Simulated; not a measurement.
# Bands of honeycomb PAs bilayer, like faces together along high-symmetry lines

Honeycomb PAs bilayer, like faces together, a = 3.447 Å in the plane. The plot shows bands calculated with the PBE functional (a plane-wave cutoff of 420 eV and 18 × 18 × 1 k-points). Zero is the top of the valence band.

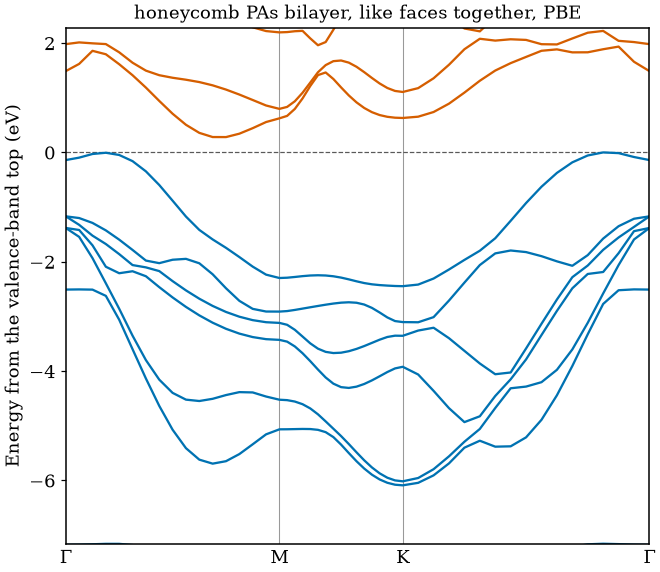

On the lines shown, the highest filled state is between Γ and K (about 19 % of the way from Γ), the lowest empty one between M and Γ (about 25 % of the way from M). The gap between them is 0.28 eV and indirect; the smallest vertical gap is 1.53 eV, between Γ and M (about 37 % of the way from Γ). Another maximum, between Γ and M (about 19 % of the way from Γ), lies only 6 meV lower. The top valence bands (6 of them) reach down to −6.1 eV. PBE as a rule gives too small a gap, so the measured one is probably larger. Spin–orbit coupling isn't included.

| point | highest filled (eV) | lowest empty (eV) | difference (eV) |
| --- | --- | --- | --- |
| Γ | −0.14 | 1.49 | 1.63 |
| M | −2.30 | 0.62 | 2.92 |
| K | −2.45 | 0.63 | 3.08 |

The run (SCF, bands and DOS, PBE-D3(BJ), AsP, 4 atoms, k-mesh 18×18×1, cutoff 420 eV) took 15 s on 4 threads of Intel Xeon Platinum 8375C at 2.90GHz (Ice Lake), shared host.
